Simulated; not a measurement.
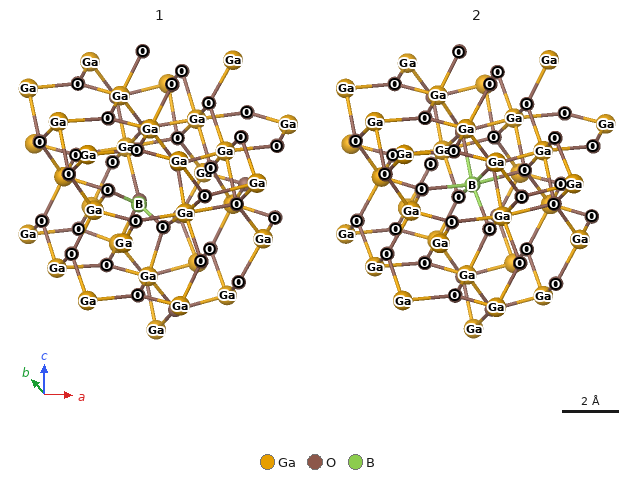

Two geometries of a defect cell of composition Ga$_{47}$O$_{72}$B, drawn at one scale. One is the start of a relaxation, the other its converged end. The picture is a ball-and-stick view of the atoms within 5.8 Å of the atom that moves most (axes of the cell of the calculation (origin shifted)), seen from a free direction.

All numbers below come from an electronic-structure code, DFT, PBEsol, PAW, plane waves. (plane-wave cutoff 420 eV; k-point mesh 1 × 1 × 1; mesh shifted by (0.25, 0.25, 0.25); no spin polarisation; atoms relaxed in a fixed cell; force threshold 0.03 eV/Å; at most 80 steps)

Which geometry has the lower energy?

Structure 1 is the relaxed one. The atom that moves furthest is the B atom (0.94 Å along [−2 0 −3]). By element the largest moves are B 0.94 Å, O 0.39 Å, Ga 0.14 Å. The lattice vectors keep their values. Some distances before and after: B–O 2.050 → 2.967 Å, B–O 2.078 → 2.885 Å, B–O 1.972 → 1.401 Å, B–O 1.961 → 1.413 Å. Among the angles between lasting bonds that change: Ga–O–B 103.9° → 122.9°, Ga–O–B 122.6° → 107.8°, O–Ga–O 107.7° → 95.6°. Over 10 geometry steps the energy falls by 4.812 eV per cell of the calculation. Largest force component: 2.6 eV/Å at the start, 0.022 eV/Å at the end.

Time and hardware: the PBEsol relaxation behind this (120 atoms in its input) took 22 s (wall time) on one NVIDIA GB300 GPU, with 8 threads of Arm Neoverse V2. Launch command: `dft run in.yaml --threads 8 --pin off --max-ram 118750MiB --runs-dir r --events-out ev --progress --plain --backend cuda --devices 0,`. The host was shared with other jobs. The program was a development build.
